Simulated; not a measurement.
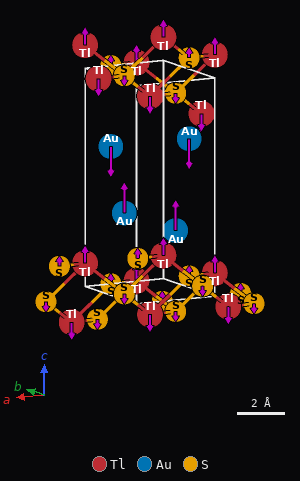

A relaxation of crystalline TlAuS (built on the CrClO-59 type type). The starting structure is drawn; purple arrows show the displacements (the part carried along by the change of the cell is left out), 2 times their true length.

A ball-and-stick model of the cell of the calculation, seen from a free direction.

The calculation used DFT, PBEsol, plane waves, PAW. Settings: plane-wave cutoff 420 eV; k-point mesh 6 × 4 × 2; occupations fermi dirac; smearing width 0.03 eV; no spin polarisation; cell and atoms relaxed; force threshold 0.01 eV/Å; at most 120 steps.

Question: Which element moves most?

Answer: Gold: up to 0.70 Å, against 0.42 Å for thallium.

Question: What did the optimiser do to the structure, and how much energy did it gain?

Answer: The largest moves relative to the cell, 0.70 Å, are those of Au atoms. Largest moves by element: Au 0.70 Å, Tl 0.42 Å, S 0.25 Å. The drawn cell changes as follows: a 3.828 → 4.793 Å (+25.2 %), b 4.640 → 5.897 Å (+27.1 %), c 9.544 → 5.194 Å (−45.6 %); the volume changes by −13.4 %. Near-neighbour distances that change, for instance: Au–S 6.005 → 2.318 Å, Au–S 3.538 → 2.877 Å, S–Tl 2.376 → 2.982 Å, S–Tl 2.438 → 2.824 Å. New bonds form: Au–S (3.54 → 2.88 Å), Au–S (6.01 → 2.32 Å). Among the angles between lasting bonds that change: Tl–S–Tl 103.5° → 116.1°, S–Tl–S 103.5° → 116.1°, Tl–S–Tl 155.0° → 162.7°. The space group stays Pmmn (No. 59). After 35 accepted moves (41 points after the start) the energy has fallen by 990 meV per atom. The largest force component goes from 4.3 to 0.0041 eV/Å. The pressure goes from 14.89 to −0.01 GPa. The line search rejected the trial steps at points 11, 16, 18, 26 of the run. The SCF was repeated twice at an unchanged geometry on a basis and grid sized afresh for the cell, which shifted the energy by 31.6 meV per atom at most.

The PBEsol relaxation behind this (6 atoms in its input) took 2.6 min of wall time on 2 threads of AMD EPYC 7R13 (Zen 3), with a peak memory of 0.66 GiB. Command: `dft run input.yaml --threads 2 --pin off --max-ram 29491MiB --backend cpu --events-out ev --progress --plain --runs-dir out`. The host was shared with other jobs. The program was a development build.
